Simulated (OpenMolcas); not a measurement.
**A workflow on BN2H4 (SMILES N[B]N)**

Wanted: a series of 11 runs (UHF/ANO-RCC-MB, CASSCF(7,6)/ANO-RCC-VDZP, CASPT2[IPEA 0](7,6)/ANO-RCC-VDZP, MC-PDFT[tOPBE](6,6)/ANO-RCC-VDZP, RASPT2(7,10)/ANO-RCC-VDZP, CASPT2(7,6)/ANO-RCC-VDZP) of BH4N2. 

The calculation is run with OpenMolcas 26.06.

### 1 The molecule

BN2H4 has 7 atoms, charge 0, and is taken as a doublet. SMILES: `N[B]N`. The coordinates come from a GFN2-xTB relaxation. This is one conformer, not always the lowest.

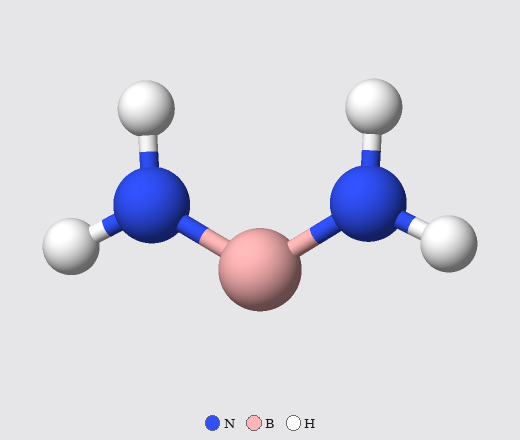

Viewed from a chosen angle; nitrogen blue, boron pink, hydrogen white.

### 2 A single-point energy at UHF/ANO-RCC-MB (DKH2) (run 1)

step1.input

```
&GATEWAY
  Coord
  7
  angstrom
  N       -0.992550       0.095140      -0.701790
  B       -0.021000      -0.743120      -0.143210
  N        0.988920      -0.226540       0.676460
  H       -1.741610      -0.210110      -1.296710
  H       -1.015210       1.096590      -0.544920
  H        1.067340       0.758830       0.902300
  H        1.714100      -0.770790       1.107850
  Basis=ANO-RCC-MB
  Group=NoSym

&SEWARD

&SCF
  UHF
  Spin=2
  PrOrbitals=1 2
```

Launch:

```bash
$ export MOLCAS_MEM=1860
$ pymolcas step1.input > step1.log
```

Output, shortened:

```text
--- Start Module: gateway ---
[...]
--- Stop Module: gateway /rc=_RC_ALL_IS_WELL_ ---
--- Start Module: seward ---
[...]
      Basis functions           19
--- Stop Module: seward /rc=_RC_ALL_IS_WELL_ ---
[...]
--- Start Module: scf ---
[...]
       Convergence after  10 Iterations
[...]
::    Total SCF energy                               -135.8302651983
[...]
      Total spin, S                                     0.5021706473
[...]
      Total electronic charge=   23.000000
      Total            charge=   -0.000000
[...]
      Dipole Moment (debye):
      Origin of the operator (angstrom)=   -0.0060   -0.2123   -0.0409
                   X=  3.1392E-02               Y=  1.1234E+00               Z=  2.1661E-01           Total=  1.1445E+00
      Quadrupole Moment (debye*angstrom):
[...]
--- Stop Module: scf /rc=_RC_ALL_IS_WELL_ ---
[...]
```

Wall time 2.4 s (1 thread of Arm Neoverse V1, shared host); peak memory 0.38 GiB.

### 3 The excited states at CASSCF(7,6)/ANO-RCC-VDZP (DKH2, 3 states averaged) (run 2)

step2.inp

```
* BH4N2 CASSCF

&gateway
 coord
 7
 angstrom
 N       -0.992550       0.095140      -0.701790
 B       -0.021000      -0.743120      -0.143210
 N        0.988920      -0.226540       0.676460
 H       -1.741610      -0.210110      -1.296710
 H       -1.015210       1.096590      -0.544920
 H        1.067340       0.758830       0.902300
 H        1.714100      -0.770790       1.107850
 basis=ANO-RCC-MB
 group=NoSym

&seward

&rasscf
 fileorb=$CurrDir/step1.UnaOrb
 spin=2
 nactel=7 0 0
 inactive=8
 ras2=6
 ciroot=3 3 1
 orblisting=Nothing
>>> COPY $Project.RunFile RUNFIL1
>>> COPY $Project.RasOrb INPORB

&gateway
 coord
 7
 angstrom
 N       -0.992550       0.095140      -0.701790
 B       -0.021000      -0.743120      -0.143210
 N        0.988920      -0.226540       0.676460
 H       -1.741610      -0.210110      -1.296710
 H       -1.015210       1.096590      -0.544920
 H        1.067340       0.758830       0.902300
 H        1.714100      -0.770790       1.107850
 basis=ANO-RCC-VDZP
 group=NoSym

&seward
>>> COPY $Project.RunFile RUNFIL2

&expbas

&rasscf
 fileorb=$Project.ExpOrb
 spin=2
 nactel=7 0 0
 inactive=8
 ras2=6
 ciroot=3 3 1
 orblisting=Nothing
```

Launch:

```bash
$ export MOLCAS_MEM=1860
$ pymolcas step2.inp > step2.log
```

Output, shortened:

```text
--- Start Module: gateway ---
[...]
      Basis functions           19
[...]
      Number of active orbitals                  6
[...]
      Spin quantum number                      0.5
[...]
      Active orbitals                            6
[...]
      Number of CSFs                           210
[...]
      Number of root(s) required                 3
[...]
      Convergence after 65 iterations
[...]
      Natural orbitals and occupation numbers for root  1
      sym 1:   1.984155   1.991001   1.980448   0.999812   0.028714   0.015871
      Natural orbitals and occupation numbers for root  2
      sym 1:   1.985889   1.957168   1.067522   1.845462   0.125526   0.018433
      Natural orbitals and occupation numbers for root  3
      sym 1:   1.980240   1.992978   1.884623   0.225050   0.902805   0.014303
      ************************************************************************************************************************
      *                                                    Final results                                                     *
[...]
::    RASSCF root number  1 Total energy:   -135.85774892
::    RASSCF root number  2 Total energy:   -135.63494696
::    RASSCF root number  3 Total energy:   -135.62347723
[...]
      Basis functions           62
[...]
      Convergence after 13 iterations
[...]
      Natural orbitals and occupation numbers for root  1
      sym 1:   1.985028   1.984611   1.994736   1.000115   0.021180   0.014329
      Natural orbitals and occupation numbers for root  2
      sym 1:   1.986484   1.968415   1.018648   1.930476   0.080358   0.015619
      Natural orbitals and occupation numbers for root  3
      sym 1:   1.981422   1.872438   1.992477   0.255317   0.884954   0.013392
      ************************************************************************************************************************
      *                                                    Final results                                                     *
[...]
::    RASSCF root number  1 Total energy:   -136.06172075
::    RASSCF root number  2 Total energy:   -135.88392115
::    RASSCF root number  3 Total energy:   -135.85449374
[...]
      Dipole Moment (debye):
      Origin of the operator (angstrom)=   -0.0060   -0.2123   -0.0409
                   X=  2.8815E-01               Y=  3.9645E-01               Z=  2.7685E-01           Total=  5.6289E-01
      Quadrupole Moment (debye*angstrom):
[...]
```

It took 15 s on 1 thread of Arm Neoverse V1, shared host; peak memory 0.41 GiB.

The roots found:

```
excited state  energy (eV)
            1        4.838
            2        5.639
```

Runs 3 to 5 aren't shown in full; the table further down has their settings and results.

### 4 Energy and forces at CASSCF(7,6)/ANO-RCC-VDZP (DKH2, root 3, 3 states averaged) (run 6)

step6.inp

```
>>> EXPORT MOLCAS_PRINT=2
&GATEWAY
Coord
7
angstrom
N       -0.992550       0.095140      -0.701790
B       -0.021000      -0.743120      -0.143210
N        0.988920      -0.226540       0.676460
H       -1.741610      -0.210110      -1.296710
H       -1.015210       1.096590      -0.544920
H        1.067340       0.758830       0.902300
H        1.714100      -0.770790       1.107850
Basis=ANO-RCC-VDZP
Group=NoSym
&SEWARD
&RASSCF
FileOrb=$CurrDir/step2.RasOrb
Spin=2
Nactel=7 0 0
Inactive=8
Ras2=6
CIRoot=3 3 1
RlxRoot=3
OrbListing=Nothing
&ALASKA
```

Launch:

```bash
$ export MOLCAS_MEM=1860
$ pymolcas step6.inp > step6.log
```

Output, shortened:

```text
--- Start Module: gateway ---
[...]
--- Stop Module: gateway /rc=_RC_ALL_IS_WELL_ ---
[...]
      Basis functions           62
[...]
      Number of active orbitals                  6
[...]
      Spin quantum number                      0.5
[...]
      Active orbitals                            6
[...]
      Number of CSFs                           210
[...]
      Number of root(s) required                 3
[...]
      Convergence after  4 iterations
[...]
      printout of CI-coefficients larger than  0.05 for root  1
      energy=    -136.061721
      conf/sym  111111     Coeff  Weight
             1  222u00  -0.98809 0.97632
            14  2u2du0   0.06856 0.00470
            32  220u20  -0.05190 0.00269
            56  202u20  -0.05013 0.00251
            77  022u02  -0.06151 0.00378
[...]
      Natural orbitals and occupation numbers for root  1
      sym 1:   1.985028   1.984612   1.994736   1.000116   0.021180   0.014328
      Natural orbitals and occupation numbers for root  2
      sym 1:   1.986487   1.968419   1.018642   1.930482   0.080353   0.015617
      Natural orbitals and occupation numbers for root  3
      sym 1:   1.981418   1.872470   1.992479   0.255254   0.884986   0.013392
      ************************************************************************************************************************
      *                                                    Final results                                                     *
[...]
::    RASSCF root number  1 Total energy:   -136.06172063
::    RASSCF root number  2 Total energy:   -135.88392055
::    RASSCF root number  3 Total energy:   -135.85449447
[...]
      Total electronic charge=   23.000000
      Total            charge=   -0.000000
[...]
--- Start Module: mclr ---
[...]
      Dipole Moment (debye):
      Origin of the operator (angstrom)=   -0.0060   -0.2123   -0.0409
                   X=  2.7947E-01               Y=  3.5198E-01               Z=  2.6277E-01           Total=  5.2062E-01
      Quadrupole Moment (debye*angstrom):
[...]
--- Stop Module: mclr /rc=_RC_ALL_IS_WELL_ ---
--- Start Module: alaska ---
[...]
--- Stop Module: alaska /rc=_RC_ALL_IS_WELL_ ---
[...]
```

It took 28 s on 1 thread of Arm Neoverse V1, shared host; peak memory 0.41 GiB.

The roots found:

```
excited state  energy (eV)
            1        4.838
            2        5.639
```

Runs 7 to 10 aren't shown in full; the table further down has their settings and results.

[end of part 1 of 2]
